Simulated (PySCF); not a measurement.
# Excited-state calculation, with input and output: C$_{2}$H$_{11}$BP$_{2}$Si

The run: excited-state calculation of C$_{2}$H$_{11}$BP$_{2}$Si. Method and program: TDDFT PBE0/def2-SVPD, vertical, gas phase, core orbitals frozen in the response (PySCF 2.14.0).

The geometry comes from this level: GFN2-xTB.

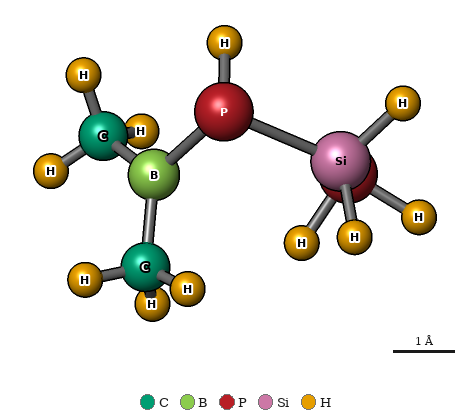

**Figure 1.** The structure as given in the input (ball-and-stick view, seen at a tilt). Bond lengths as drawn: B–C 1.58 Å, B–P 1.88 Å, C–H 1.09 Å, H–P 1.38 to 1.39 Å, H–Si 1.47 Å and P–Si 2.24 to 2.26 Å.

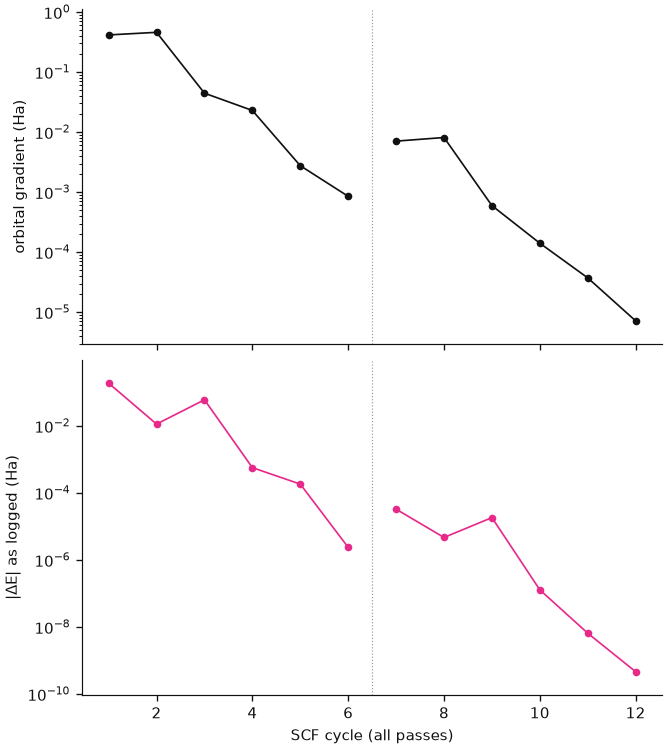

**Figure 2.** Convergence of the self-consistent field: orbital gradient and size of the energy change against the SCF cycle. The dotted line marks the change from a coarse to the final integration grid. The first 6 cycles use a coarse grid, the final grid takes over at cycle 7, and the field converges after 12 cycles in all.

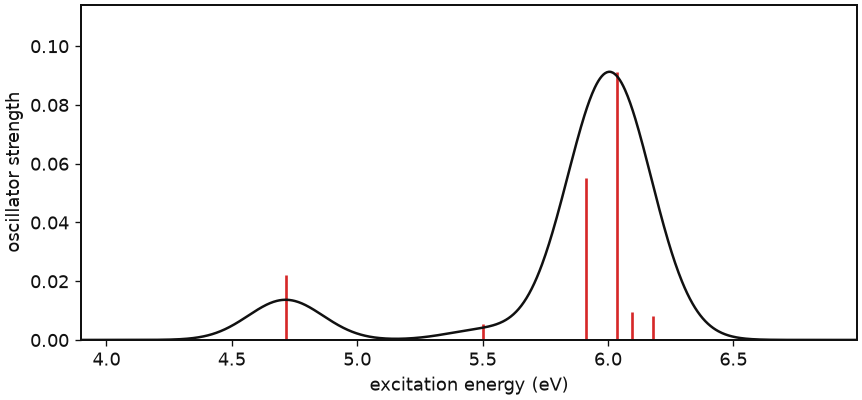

**Figure 3.** Computed excitations as sticks (degenerate states added up, dark ones marked on the axis), with a Gaussian envelope of 0.35 eV full width at half maximum, scaled to the tallest. Of the 6 states the lowest lies at 4.71 eV (f = 0.022); the strongest line is at 6.04 eV, or 205 nm (f = 0.091).

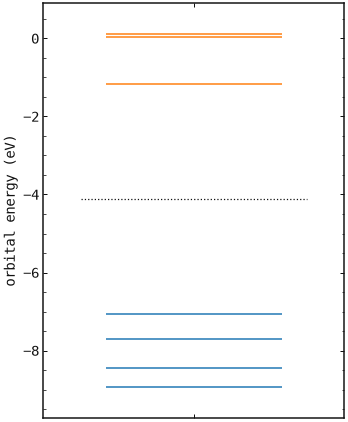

**Figure 4.** Orbital energies near the frontier; the dotted line parts filled from empty levels, and levels within 0.02 eV of each other stand side by side. Highest filled −7.07 eV, lowest empty −1.16 eV, 5.91 eV apart.

These pictures come from the run below.

**Input file**
```
{"job": {"kind": "uv", "xc": "PBE0", "basis": "def2-SVPD", "nstates": 6, "ntriplets": 2}, "charge": 0, "multiplicity": 1}
C     -0.745237     1.485451    -1.321876
B     -0.956678     0.633426    -0.012365
C     -1.866257    -0.656448    -0.039141
P     -0.152721     1.150565     1.607838
Si     1.347116    -0.499584     1.784662
P      2.474085    -0.923532    -0.122696
H     -1.506085     1.319691    -2.082201
H      0.213423     1.206778    -1.766949
H     -0.686368     2.555944    -1.128182
H     -2.902075    -0.376459    -0.234624
H     -1.583849    -1.327956    -0.850294
H     -1.858423    -1.227361     0.888619
H      0.721183     2.107874     1.120998
H      0.641631    -1.674410     2.313261
H      2.345696    -0.057254     2.762394
H      1.440728    -1.620973    -0.726738
H      3.066834    -2.083721     0.343616
```

The first line tells a small driver script what to run in PySCF; the rest is the geometry in Å.

Command:
```bash
OMP_NUM_THREADS=1 python <driver script> task.json out
```

**The program's output**
```
coarse grid: 14952 points
cycle   1  E = -1078.8446022492  dE =  1.889e-01  |g| = 4.161e-01  |ddm| = 5.119e+00
cycle   2  E = -1078.8332569378  dE =  1.135e-02  |g| = 4.599e-01  |ddm| = 1.297e+00
cycle   3  E = -1078.8934822933  dE = -6.023e-02  |g| = 4.452e-02  |ddm| = 6.329e-01
cycle   4  E = -1078.8940513873  dE = -5.691e-04  |g| = 2.295e-02  |ddm| = 1.326e-01
cycle   5  E = -1078.8942351992  dE = -1.838e-04  |g| = 2.757e-03  |ddm| = 4.900e-02
cycle   6  E = -1078.8942375821  dE = -2.383e-06  |g| = 8.514e-04  |ddm| = 7.090e-03
final grid: 128496 points
cycle   7  E = -1079.0173353703  dE = -3.280e-05  |g| = 7.080e-03  |ddm| = 1.143e-01
cycle   8  E = -1079.0173306677  dE =  4.703e-06  |g| = 8.131e-03  |ddm| = 2.238e-02
cycle   9  E = -1079.0173490641  dE = -1.840e-05  |g| = 5.962e-04  |ddm| = 1.175e-02
cycle  10  E = -1079.0173491925  dE = -1.284e-07  |g| = 1.409e-04  |ddm| = 1.558e-03
cycle  11  E = -1079.0173491990  dE = -6.541e-09  |g| = 3.727e-05  |ddm| = 3.427e-04
cycle  12  E = -1079.0173491995  dE = -4.638e-10  |g| = 7.158e-06  |ddm| = 9.901e-05
converged SCF energy = -1079.0173491995

Static polarisability (au): isotropic 121.314, principal 107.045 123.394 133.503

Singlet excitations
state   eV       nm        f      main configurations
  1   4.7144    263.0   0.02197   H->L 0.94
  2   5.5029    225.3   0.00539   H-1->L 0.94
  3   5.9132    209.7   0.05502   H-2->L 0.64, H->L+1 0.22
  4   6.0368    205.4   0.09126   H->L+1 0.53, H-2->L 0.15, H->L+3 0.14
  5   6.0945    203.4   0.00945   H-3->L 0.83
  6   6.1775    200.7   0.00820   H->L+2 0.91

Triplet excitations (Tamm-Dancoff, eV): 4.0231 5.2254
```

**Results in brief**

- outcome: converged
- total energy: −1079.017349 hartree
- HOMO: −7.07 eV
- LUMO: −1.16 eV
- dipole moment: 0.98 D
- mean polarisability: 121.31 a.u.
- lowest singlet excitation: 4.71 eV
- hardware: 1 CPU thread, shared host
- wall time: 53 s
- peak memory: 0.9 GiB

Hardware used: one thread of Arm Neoverse N1. The machine was shared with other jobs.
